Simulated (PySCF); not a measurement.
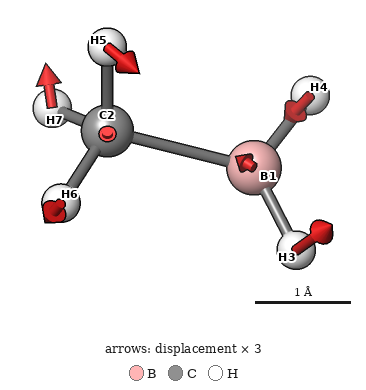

This is a relaxation of CH3BH2. The starting structure is drawn; red arrows show the displacements, magnified 3 times. The two geometries are superimposed by the best rigid fit.

Style: ball-and-stick. Shown at a tilt.

The start comes from GFN2-xTB. Its atoms were then displaced at random by about 0.03 Å.

Method: PBE0-D3(BJ)/def2-SVP geometry optimisation, gas phase (PySCF 2.14.0, density-fitted response routines). 

> What did the optimiser do to the structure, and how much energy did it gain?

The largest move after the best rigid fit is that of H3, 0.27 Å. Largest moves by element: H 0.27 Å, B 0.09 Å, C 0.06 Å. Among the contacts that change: B1–H3 1.042 → 1.212 Å, B1–C2 1.638 → 1.553 Å, B1–H4 1.262 → 1.212 Å, C2–H5 1.064 → 1.113 Å. Bond angles that change, for instance: B1–C2–H5 109.3° → 102.4°, H3–B1–H4 121.9° → 118.0°, C2–B1–H4 116.9° → 120.7°. Among other motions, groups turn about B1–C2 by about 20°. The energy falls by 0.644 eV in 12 geometry steps.

The PBE0-D3(BJ)/def2-SVP geometry optimisation behind this (7 atoms in its input) took 7.2 s of wall time on one thread of Arm Neoverse V1, with a peak memory of 0.25 GiB. The host was shared with other jobs, which can slow a run.
